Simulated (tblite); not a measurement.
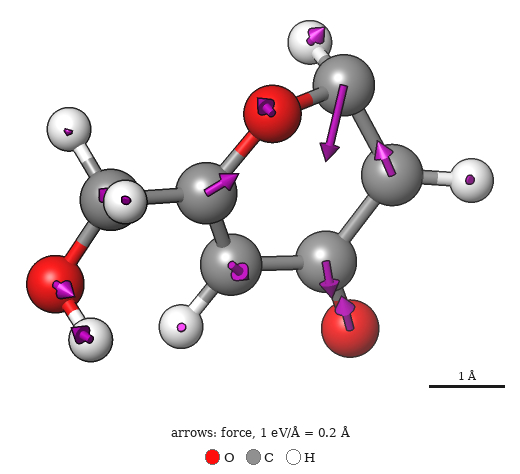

Starting geometry of C$_{6}$H$_{6}$O$_{3}$ (charge +1, multiplicity 2) with the computed forces as purple arrows. A ball-and-stick model, seen at a tilt.

Theory: tblite, GFN2-xTB geometry optimisation, gas phase. 

Question: What follows when this structure is relaxed?

Answer: It isn't relaxed: the largest force vector, on a C atom, is 5.38 eV/Å. The final displacements have little in common with the starting forces (cosine between the two patterns 0.29). The energy falls by 299.6 kJ/mol in 98 geometry steps. The atom that moves furthest after the best rigid fit is an H atom (1.45 Å). Largest moves by element: H 1.45 Å, O 0.38 Å, C 0.26 Å. Near-neighbour distances that change, for instance: C–C 1.478 → 1.342 Å, C–O 1.408 → 1.330 Å, C–C 1.479 → 1.542 Å, H–O 1.022 → 0.968 Å. Among the angles between lasting bonds that change: C–C–H 107.4° → 122.9°, O–C–C 110.1° → 124.5°, C–O–H 102.8° → 113.4°. Groups turn about C–C by about 20°. Cost: 0.52 s on 1 thread of Arm Neoverse V2, on a shared host.
